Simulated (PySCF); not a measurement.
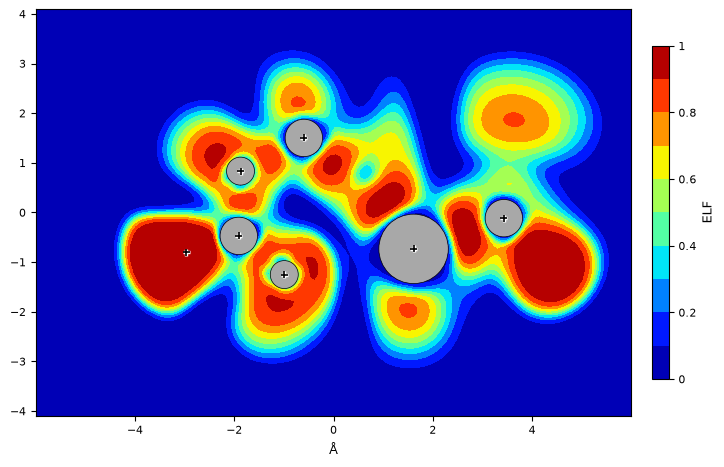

The ELF on a plane through atoms (crosses mark nuclei in the plane; grey discs cover the cores).

Level of theory: PBE0/pcSseg-1, SCF density, gas phase, non-relativistic in PySCF.

Candidates:
A. C8H11B
B. C5H7ClO2Si (SMILES O=CO[C@H]1C=C1[SiH2]CCl)
C. C7H16BN (SMILES CCCB(C)N=C(C)C)

> Which candidate gave the map?

Candidate B: C5H7ClO2Si on the plane of atoms C2, O3 and C4, which holds O, C, Si and H. C–O (1.20 Å): the ELF peaks at about 0.85 between the atoms: a multiple bond.

Time and hardware: 3 timed runs behind this (PBE0/pcSseg-1 NMR shielding; inputs of 16 to 25 atoms) took 83 s to 2 min of wall time each, on one thread of Arm Neoverse N1. The hosts were shared with other jobs.
